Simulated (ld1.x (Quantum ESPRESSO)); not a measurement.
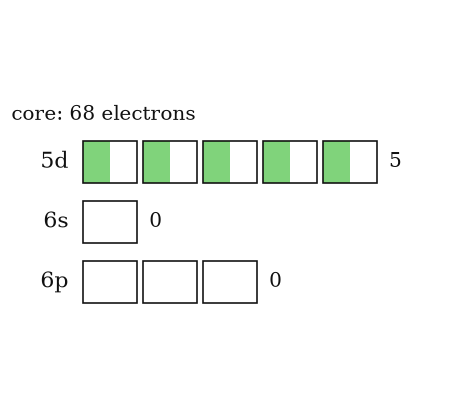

Figure 1. The valence shells of the reference configuration: a box for each of the 2l + 1 orbitals, shaded by the share of the shell that is filled, with the electron count at the right.

# Pseudopotential generation for Re (part 1 of 2)

Rhenium (Re, Z = 75), core [Xe] 4f14, reference valence 5d5 6s0 6p0 (an ion of charge +2), valence charge 7. Computed at this level: TM potential, PW91, scalar-relativistic, made with ld1.x (Quantum ESPRESSO) 7.5.

## Input
```
 &input
   title='Re', zed=75., rel=1, dft='PW91', iswitch=3,
   config='[Xe] 4f14 5d5 6s0 6p0',
   nld=3, rlderiv=2.95, eminld=-4.0, emaxld=5.0, deld=0.02
 /
 &inputp
   pseudotype=2, tm=.true., lloc=-1, rcloc=1.10,
   nlcc=.true., new_core_ps=.true., rcore=1.00,
   file_pseudopw='Re.UPF', file_wfcaegen='ae.wfc', file_wfcncgen='nc.wfc', file_beta='beta', file_chi='chi'
 /
3
6S  1  0   0.00   0.00  2.45  2.45  0.0
6P  2  1   0.00   0.00  2.70  2.70  0.0
5D  3  2   5.00   0.00  1.35  1.35  0.0
 &test
   configts(1)='5d5 6s0 6p0'
 /
```

## Input of the test run
```
 &input
   title='Re', zed=75., rel=1, dft='PW91', iswitch=2,
   config='[Xe] 4f14 5d5 6s0 6p0'
 /
 &test
   file_pseudo='Re.UPF', nconf=8,
   configts(1)='5d5 6s0 6p0',
   configts(2)='5d5 6s2 6p0',
   configts(3)='5d5 6s1 6p0',
   configts(4)='5d4 6s0 6p0',
   configts(5)='5d5.5 6s1.5 6p0',
   configts(6)='5d5 6s1.5 6p0',
   configts(7)='5d5 6s0 6p1',
   configts(8)='5d6 6s0 6p0'
 /
```

Launched with:
```bash
ld1.x < Re.in > Re.out
```

## Output
```
     Program LD1 v.7.5
     --------------------------- All-electron run ----------------------------

     Re
     scalar relativistic calculation

     atomic number is 75.00
     dft =PW91   lsd =0 sic =0 latt =0  beta=0.20 tr2=1.0E-14
     Exchange-correlation= PW91
                           (   1   4   2   2   0   0   0)
     mesh =1275 r(mesh) = 100.23444 a.u. xmin = -7.00 dx = 0.01250
     1 Ry =  13.60569312 eV, c = 137.03599908

     n l     nl                  e(Ry)          e(Ha)          e(eV)
     1 0     1S 1( 2.00)     -5269.1525     -2634.5763    -71690.4720
     2 0     2S 1( 2.00)      -914.5788      -457.2894    -12443.4786
     2 1     2P 1( 6.00)      -798.2378      -399.1189    -10860.5787
     3 0     3S 1( 2.00)      -212.6808      -106.3404     -2893.6699
     3 1     3P 1( 6.00)      -178.3825       -89.1912     -2427.0170
     4 0     4S 1( 2.00)       -45.3498       -22.6749      -617.0160
     4 1     4P 1( 6.00)       -34.1013       -17.0506      -463.9714
     3 2     3D 1(10.00)      -139.5188       -69.7594     -1898.2495
     5 0     5S 1( 2.00)        -7.4950        -3.7475      -101.9749
     5 1     5P 1( 6.00)        -4.6849        -2.3424       -63.7407
     4 2     4D 1(10.00)       -19.9944        -9.9972      -272.0381
     4 3     4F 1(14.00)        -4.3384        -2.1692       -59.0265
     5 2     5D 1( 5.00)        -1.5797        -0.7898       -21.4926
     6 0     6S 1( 0.00)        -1.4807        -0.7403       -20.1456
     6 1     6P 1( 0.00)        -0.9917        -0.4958       -13.4921

     final scf error:  6.5E-15 reached in  27 iterations

     Etot =  -33385.904857 Ry,  -16692.952429 Ha, -454238.376122 eV

     Ekin =   36901.778963 Ry,   18450.889482 Ha,  502074.280267 eV
     Encl =  -82559.377985 Ry,  -41279.688992 Ha,-1123277.561283 eV
     Eh   =   12934.960609 Ry,    6467.480305 Ha,  175989.104605 eV
     Exc  =    -663.266445 Ry,    -331.633223 Ha,   -9024.199711 eV

     normalization and overlap integrals

     s(1S/1S) =  1.000000  <r> =   0.0180  <r2> =    0.0004  r(max) =   0.0112
     s(2S/2S) =  1.000000  <r> =   0.0762  <r2> =    0.0069  r(max) =   0.0644
     s(2P/2P) =  1.000000  <r> =   0.0683  <r2> =    0.0057  r(max) =   0.0527
     s(3S/3S) =  1.000000  <r> =   0.1974  <r2> =    0.0446  r(max) =   0.1818
     s(3P/3P) =  1.000000  <r> =   0.1979  <r2> =    0.0454  r(max) =   0.1795
     s(4S/4S) =  1.000000  <r> =   0.4405  <r2> =    0.2190  r(max) =   0.4148
     s(4P/4P) =  1.000000  <r> =   0.4685  <r2> =    0.2497  r(max) =   0.4306
     s(3D/3D) =  1.000000  <r> =   0.1792  <r2> =    0.0376  r(max) =   0.1470
     s(5S/5S) =  1.000000  <r> =   1.0357  <r2> =    1.2049  r(max) =   0.9347
     s(5P/5P) =  1.000000  <r> =   1.2064  <r2> =    1.6483  r(max) =   1.0592
     s(4D/4D) =  1.000000  <r> =   0.4999  <r2> =    0.2895  r(max) =   0.4415
     s(4F/4F) =  1.000000  <r> =   0.5804  <r2> =    0.4191  r(max) =   0.4148
     s(5D/5D) =  1.000000  <r> =   1.7814  <r2> =    3.7266  r(max) =   1.4120
     s(6S/6S) =  1.000000  <r> =   2.7120  <r2> =    8.2519  r(max) =   2.3869
     s(6P/6P) =  1.000000  <r> =   3.4230  <r2> =   13.1243  r(max) =   3.0268

     ------------------------ End of All-electron run ------------------------

     --------------------- Generating NC pseudopotential ---------------------

      Generating local potential from pseudized AE potential:
      Matching radius rcloc =   1.1000

      Local pseudo, rcloc= 1.114 Estimated cut-off energy=    19.69 Ry

      Computing core charge for nlcc:

       r > 1.01 : true rho core
      Core charge pseudized with two Bessel functions
      Integrated core pseudo-charge :  22.54

      Wfc   6S  rcut= 2.478  Using Troullier-Martins method

      Wfc   6P  rcut= 2.671  Using Troullier-Martins method

      Wfc   5D  rcut= 1.360  Using Troullier-Martins method

     ------------------- End of pseudopotential generation -------------------

     --------------------------- All-electron run ----------------------------

     Re
     scalar relativistic calculation

     atomic number is 75.00
     dft =PW91   lsd =0 sic =0 latt =0  beta=0.20 tr2=1.0E-14
     Exchange-correlation= PW91
                           (   1   4   2   2   0   0   0)
     mesh =1275 r(mesh) = 100.23444 a.u. xmin = -7.00 dx = 0.01250
     1 Ry =  13.60569312 eV, c = 137.03599908

     n l     nl                  e(Ry)          e(Ha)          e(eV)
     1 0     1S 1( 2.00)     -5269.1525     -2634.5763    -71690.4720
     2 0     2S 1( 2.00)      -914.5788      -457.2894    -12443.4786
     2 1     2P 1( 6.00)      -798.2378      -399.1189    -10860.5787
     3 0     3S 1( 2.00)      -212.6808      -106.3404     -2893.6699
     3 1     3P 1( 6.00)      -178.3825       -89.1912     -2427.0170
     4 0     4S 1( 2.00)       -45.3498       -22.6749      -617.0160
     4 1     4P 1( 6.00)       -34.1013       -17.0506      -463.9714
     3 2     3D 1(10.00)      -139.5188       -69.7594     -1898.2495
     5 0     5S 1( 2.00)        -7.4950        -3.7475      -101.9749
     5 1     5P 1( 6.00)        -4.6849        -2.3424       -63.7407
     4 2     4D 1(10.00)       -19.9944        -9.9972      -272.0381
     4 3     4F 1(14.00)        -4.3384        -2.1692       -59.0265
     5 2     5D 1( 5.00)        -1.5797        -0.7898       -21.4926
     6 0     6S 1( 0.00)        -1.4807        -0.7403       -20.1456
     6 1     6P 1( 0.00)        -0.9917        -0.4958       -13.4921

     final scf error:  6.5E-15 reached in  27 iterations

     Etot =  -33385.904857 Ry,  -16692.952429 Ha, -454238.376122 eV

     Ekin =   36901.778963 Ry,   18450.889482 Ha,  502074.280267 eV
     Encl =  -82559.377985 Ry,  -41279.688992 Ha,-1123277.561283 eV
     Eh   =   12934.960609 Ry,    6467.480305 Ha,  175989.104605 eV
     Exc  =    -663.266445 Ry,    -331.633223 Ha,   -9024.199711 eV

     normalization and overlap integrals

     s(1S/1S) =  1.000000  <r> =   0.0180  <r2> =    0.0004  r(max) =   0.0112
     s(2S/2S) =  1.000000  <r> =   0.0762  <r2> =    0.0069  r(max) =   0.0644
     s(2P/2P) =  1.000000  <r> =   0.0683  <r2> =    0.0057  r(max) =   0.0527
     s(3S/3S) =  1.000000  <r> =   0.1974  <r2> =    0.0446  r(max) =   0.1818
     s(3P/3P) =  1.000000  <r> =   0.1979  <r2> =    0.0454  r(max) =   0.1795
     s(4S/4S) =  1.000000  <r> =   0.4405  <r2> =    0.2190  r(max) =   0.4148
     s(4P/4P) =  1.000000  <r> =   0.4685  <r2> =    0.2497  r(max) =   0.4306
     s(3D/3D) =  1.000000  <r> =   0.1792  <r2> =    0.0376  r(max) =   0.1470
     s(5S/5S) =  1.000000  <r> =   1.0357  <r2> =    1.2049  r(max) =   0.9347
     s(5P/5P) =  1.000000  <r> =   1.2064  <r2> =    1.6483  r(max) =   1.0592
     s(4D/4D) =  1.000000  <r> =   0.4999  <r2> =    0.2895  r(max) =   0.4415
     s(4F/4F) =  1.000000  <r> =   0.5804  <r2> =    0.4191  r(max) =   0.4148
     s(5D/5D) =  1.000000  <r> =   1.7814  <r2> =    3.7266  r(max) =   1.4120
     s(6S/6S) =  1.000000  <r> =   2.7120  <r2> =    8.2519  r(max) =   2.3869
     s(6P/6P) =  1.000000  <r> =   3.4230  <r2> =   13.1243  r(max) =   3.0268

     ------------------------ End of All-electron run ------------------------

     Computing logarithmic derivative in   2.93375
     Computing logarithmic derivative in   2.93375
     Computing the partial wave expansion
     R is outside the sphere for l=    0 j= 0.00
     R is outside the sphere for l=    1 j= 0.00
     R is outside the sphere for l=    2 j= 0.00

     ---------------------- Testing the pseudopotential ----------------------

     Re
     scalar relativistic calculation

     atomic number is 75.00   valence charge is  7.00
     dft =PW91   lsd =0 sic =0 latt =0  beta=0.20 tr2=1.0E-14
     mesh =1275 r(mesh) = 100.23444 xmin = -7.00 dx = 0.01250

     n l     nl             e AE (Ry)        e PS (Ry)    De AE-PS (Ry)
     3 2     5D   1( 5.00)       -1.57968       -1.57965       -0.00003
     1 0     6S   1( 0.00)       -1.48067       -1.48067        0.00000
     2 1     6P   1( 0.00)       -0.99165       -0.99165       -0.00000

     eps = 5.5E-15  iter =  4

     Etot =  -33385.904857 Ry,  -16692.952429 Ha, -454238.376122 eV
     Etotps =   -72.431952 Ry,     -36.215976 Ha,    -985.486916 eV

     Ekin =      19.289237 Ry,       9.644618 Ha,     262.443437 eV
     Encl =     -50.050809 Ry,     -25.025405 Ha,    -680.975949 eV
     Ehrt =      12.686185 Ry,       6.343093 Ha,     172.604346 eV
     Ecxc =     -58.570801 Ry,     -29.285400 Ha,    -796.896344 eV
     (Ecc =     -52.299960 Ry,     -26.149980 Ha,    -711.577211 eV)
     Epseu=       4.214235 Ry,       2.107118 Ha,      57.337593 eV

     ---------------------- End of pseudopotential test ----------------------
```

## Output of the test run (extracts)
```
     ---------------------- Testing the pseudopotential ----------------------

     Re
     scalar relativistic calculation

     atomic number is 75.00   valence charge is  7.00
     dft =PW91   lsd =0 sic =0 latt =0  beta=0.20 tr2=1.0E-14
     mesh =1275 r(mesh) = 100.23444 xmin = -7.00 dx = 0.01250

     n l     nl             e AE (Ry)        e PS (Ry)    De AE-PS (Ry)
     3 2     5D   1( 5.00)       -1.57968       -1.57965       -0.00003
     1 0     6S   1( 0.00)       -1.48067       -1.48067        0.00000
     2 1     6P   1( 0.00)       -0.99165       -0.99165       -0.00000

     eps = 3.8E-15  iter =  4

     Etot =  -33385.904857 Ry,  -16692.952429 Ha, -454238.376123 eV
     Etotps =   -72.431952 Ry,     -36.215976 Ha,    -985.486917 eV

     Ekin =      19.289237 Ry,       9.644618 Ha,     262.443437 eV
     Encl =     -50.050809 Ry,     -25.025405 Ha,    -680.975949 eV
     Ehrt =      12.686185 Ry,       6.343093 Ha,     172.604347 eV
     Ecxc =     -58.570801 Ry,     -29.285400 Ha,    -796.896344 eV
     (Ecc =     -52.299960 Ry,     -26.149980 Ha,    -711.577211 eV)
     Epseu=       4.214235 Ry,       2.107118 Ha,      57.337593 eV

     ---------------------- End of pseudopotential test ----------------------

     ---------------------- Testing the pseudopotential ----------------------

     Re
     scalar relativistic calculation

     atomic number is 75.00   valence charge is  7.00
     dft =PW91   lsd =0 sic =0 latt =0  beta=0.20 tr2=1.0E-14
     mesh =1275 r(mesh) = 100.23444 xmin = -7.00 dx = 0.01250

     n l     nl             e AE (Ry)        e PS (Ry)    De AE-PS (Ry)
     3 2     5D   1( 5.00)       -0.39855       -1.12714        0.72858  !
     1 0     6S   1( 2.00)       -0.44113       -0.57347        0.13234  !
     2 1     6P   1( 0.00)       -0.10109       -0.10109        0.00000

     eps = 8.6E-15  iter = 29

     Etot =  -33387.794651 Ry,  -16693.897326 Ha, -454264.088079 eV
     Etotps =   -59.082585 Ry,     -29.541292 Ha,    -803.859516 eV
     dEtot_ae =      -1.889794 Ry
     dEtot_ps =      13.349368 Ry,   Delta E=     -15.239162 Ry

     Ekin =      -6.782624 Ry,      -3.391312 Ha,     -92.282305 eV
     Encl =       0.000000 Ry,       0.000000 Ha,       0.000000 eV
     Ehrt =       0.000000 Ry,       0.000000 Ha,       0.000000 eV
     Ecxc =     -52.299960 Ry,     -26.149980 Ha,    -711.577211 eV
     (Ecc =     -52.299960 Ry,     -26.149980 Ha,    -711.577211 eV)

     ---------------------- End of pseudopotential test ----------------------

     ---------------------- Testing the pseudopotential ----------------------

     Re
     scalar relativistic calculation

     atomic number is 75.00   valence charge is  7.00
     dft =PW91   lsd =0 sic =0 latt =0  beta=0.20 tr2=1.0E-14
     mesh =1275 r(mesh) = 100.23444 xmin = -7.00 dx = 0.01250

     n l     nl             e AE (Ry)        e PS (Ry)    De AE-PS (Ry)
     3 2     5D   1( 5.00)       -0.95639       -1.53053        0.57415  !
     1 0     6S   1( 1.00)       -0.93763       -1.48059        0.54296  !
     2 1     6P   1( 0.00)       -0.51714       -0.51714        0.00000

     eps = 2.9E-03  iter =201

     Etot =  -33387.109992 Ry,  -16693.554996 Ha, -454254.772812 eV
     Etotps =   -73.637003 Ry,     -36.818502 Ha,   -1001.882469 eV
     dEtot_ae =      -1.205134 Ry
     dEtot_ps =      -1.205051 Ry,   Delta E=      -0.000084 Ry

     Ekin =      18.017816 Ry,       9.008908 Ha,     245.144880 eV
     Encl =     -49.952871 Ry,     -24.976436 Ha,    -679.643434 eV
     Ehrt =      12.655626 Ry,       6.327813 Ha,     172.188558 eV
     Ecxc =     -58.554151 Ry,     -29.277076 Ha,    -796.669813 eV
     (Ecc =     -52.299960 Ry,     -26.149980 Ha,    -711.577211 eV)
     Epseu=       4.196577 Ry,       2.098289 Ha,      57.097341 eV

     ---------------------- End of pseudopotential test ----------------------

     ---------------------- Testing the pseudopotential ----------------------

     Re
     scalar relativistic calculation

     atomic number is 75.00   valence charge is  7.00
     dft =PW91   lsd =0 sic =0 latt =0  beta=0.20 tr2=1.0E-14
     mesh =1275 r(mesh) = 100.23444 xmin = -7.00 dx = 0.01250

     n l     nl             e AE (Ry)        e PS (Ry)    De AE-PS (Ry)
     3 2     5D   1( 4.00)       -2.43586       -2.45245        0.01659  !
     1 0     6S   1( 0.00)       -2.16796       -2.16519       -0.00277
     2 1     6P   1( 0.00)       -1.58741       -1.77832        0.19091  !

     eps = 9.0E-15  iter =  7

     Etot =  -33383.905138 Ry,  -16691.952569 Ha, -454211.168554 eV
     Etotps =   -70.424792 Ry,     -35.212396 Ha,    -958.178114 eV
     dEtot_ae =       1.999719 Ry
     dEtot_ps =       2.007160 Ry,   Delta E=      -0.007441 Ry

     Ekin =      17.002833 Ry,       8.501417 Ha,     231.335333 eV
     Encl =     -42.335641 Ry,     -21.167820 Ha,    -576.005740 eV
     Ehrt =       8.624385 Ry,       4.312192 Ha,     117.340730 eV
     Ecxc =     -57.619815 Ry,     -28.809908 Ha,    -783.957521 eV
     (Ecc =     -52.299960 Ry,     -26.149980 Ha,    -711.577211 eV)
     Epseu=       3.903446 Ry,       1.951723 Ha,      53.109084 eV

     ---------------------- End of pseudopotential test ----------------------

     ---------------------- Testing the pseudopotential ----------------------

     Re
     scalar relativistic calculation

     atomic number is 75.00   valence charge is  7.00
     dft =PW91   lsd =0 sic =0 latt =0  beta=0.20 tr2=1.0E-14
     mesh =1275 r(mesh) = 100.23444 xmin = -7.00 dx = 0.01250

     n l     nl             e AE (Ry)        e PS (Ry)    De AE-PS (Ry)
     3 2     5D   1( 5.50)       -0.34613       -0.14047       -0.20567  !
     1 0     6S   1( 1.50)       -0.41652       -0.70391        0.28740  !
     2 1     6P   1( 0.00)       -0.09124       -0.09124        0.00000

     eps = 6.4E-16  iter = 26

     Etot =  -33387.766445 Ry,  -16693.883223 Ha, -454263.704318 eV
     Etotps =   -54.128390 Ry,     -27.064195 Ha,    -736.454261 eV
     dEtot_ae =      -1.861588 Ry
     dEtot_ps =      18.303563 Ry,   Delta E=     -20.165151 Ry

     Ekin =      -1.828429 Ry,      -0.914215 Ha,     -24.877050 eV
     Encl =       0.000000 Ry,       0.000000 Ha,       0.000000 eV
     Ehrt =       0.000000 Ry,       0.000000 Ha,       0.000000 eV
     Ecxc =     -52.299960 Ry,     -26.149980 Ha,    -711.577211 eV
     (Ecc =     -52.299960 Ry,     -26.149980 Ha,    -711.577211 eV)

     ---------------------- End of pseudopotential test ----------------------

     ---------------------- Testing the pseudopotential ----------------------

     Re
     scalar relativistic calculation

     atomic number is 75.00   valence charge is  7.00
     dft =PW91   lsd =0 sic =0 latt =0  beta=0.20 tr2=1.0E-14
     mesh =1275 r(mesh) = 100.23444 xmin = -7.00 dx = 0.01250

     n l     nl             e AE (Ry)        e PS (Ry)    De AE-PS (Ry)
     3 2     5D   1( 5.00)       -0.66819       -1.57965        0.91145  !
     1 0     6S   1( 1.50)       -0.68269       -0.68269        0.00000
     2 1     6P   1( 0.00)       -0.30010       -0.30010        0.00000

     eps = 6.0E-15  iter = 40

     Etot =  -33387.514423 Ry,  -16693.757211 Ha, -454260.275372 eV
     Etotps =   -73.455990 Ry,     -36.727995 Ha,    -999.419664 eV
     dEtot_ae =      -1.609565 Ry
     dEtot_ps =      -1.024038 Ry,   Delta E=      -0.585527 Ry

     Ekin =      18.265199 Ry,       9.132599 Ha,     248.510688 eV
     Encl =     -50.050809 Ry,     -25.025404 Ha,    -680.975946 eV
     Ehrt =      12.686185 Ry,       6.343093 Ha,     172.604346 eV
     Ecxc =     -58.570801 Ry,     -29.285400 Ha,    -796.896343 eV
     (Ecc =     -52.299960 Ry,     -26.149980 Ha,    -711.577211 eV)
     Epseu=       4.214235 Ry,       2.107118 Ha,      57.337591 eV

     ---------------------- End of pseudopotential test ----------------------

     ---------------------- Testing the pseudopotential ----------------------

     Re
     scalar relativistic calculation

     atomic number is 75.00   valence charge is  7.00
     dft =PW91   lsd =0 sic =0 latt =0  beta=0.20 tr2=1.0E-14
     mesh =1275 r(mesh) = 100.23444 xmin = -7.00 dx = 0.01250

     n l     nl             e AE (Ry)        e PS (Ry)    De AE-PS (Ry)
     3 2     5D   1( 5.00)       -1.05509       -1.05881        0.00373
     1 0     6S   1( 0.00)       -1.00806       -1.00806        0.00000
     2 1     6P   1( 1.00)       -0.57118       -0.57091       -0.00027

     eps = 1.3E-15  iter =  9

     Etot =  -33386.680955 Ry,  -16693.340477 Ha, -454248.935469 eV
     Etotps =   -73.208076 Ry,     -36.604038 Ha,    -996.046615 eV
     dEtot_ae =      -0.776098 Ry
     dEtot_ps =      -0.776124 Ry,   Delta E=       0.000026 Ry

     Ekin =      19.220225 Ry,       9.610112 Ha,     261.504482 eV
     Encl =     -53.567525 Ry,     -26.783762 Ha,    -728.823304 eV
     Ehrt =      15.593298 Ry,       7.796649 Ha,     212.157630 eV
     Ecxc =     -58.841686 Ry,     -29.420843 Ha,    -800.581929 eV
     (Ecc =     -52.299960 Ry,     -26.149980 Ha,    -711.577211 eV)
     Epseu=       4.387612 Ry,       2.193806 Ha,      59.696506 eV

     ---------------------- End of pseudopotential test ----------------------

     ---------------------- Testing the pseudopotential ----------------------

     Re
     scalar relativistic calculation

     atomic number is 75.00   valence charge is  7.00
     dft =PW91   lsd =0 sic =0 latt =0  beta=0.20 tr2=1.0E-14
     mesh =1275 r(mesh) = 100.23444 xmin = -7.00 dx = 0.01250

     n l     nl             e AE (Ry)        e PS (Ry)    De AE-PS (Ry)
     3 2     5D   1( 6.00)       -0.82848       -0.82412       -0.00436
     1 0     6S   1( 0.00)       -0.86860       -0.86860        0.00000
     2 1     6P   1( 0.00)       -0.47630       -0.47993        0.00363

     eps = 6.6E-16  iter =  9

     Etot =  -33387.098936 Ry,  -16693.549468 Ha, -454254.622385 eV
     Etotps =   -73.623065 Ry,     -36.811532 Ha,   -1001.692825 eV
     dEtot_ae =      -1.194078 Ry
     dEtot_ps =      -1.191112 Ry,   Delta E=      -0.002966 Ry

     Ekin =      20.771005 Ry,      10.385502 Ha,     282.603917 eV
     Encl =     -56.395204 Ry,     -28.197602 Ha,    -767.295837 eV
     Ehrt =      16.979237 Ry,       8.489619 Ha,     231.014289 eV
     Ecxc =     -59.322802 Ry,     -29.661401 Ha,    -807.127839 eV
     (Ecc =     -52.299960 Ry,     -26.149980 Ha,    -711.577211 eV)
     Epseu=       4.344699 Ry,       2.172350 Ha,      59.112644 eV

     ---------------------- End of pseudopotential test ----------------------
```

(Continued in part 2.) Outcome of the run: generated, with a ghost state.

Run time: the run behind this took 2.5 s of wall time on one thread (processor not recorded).
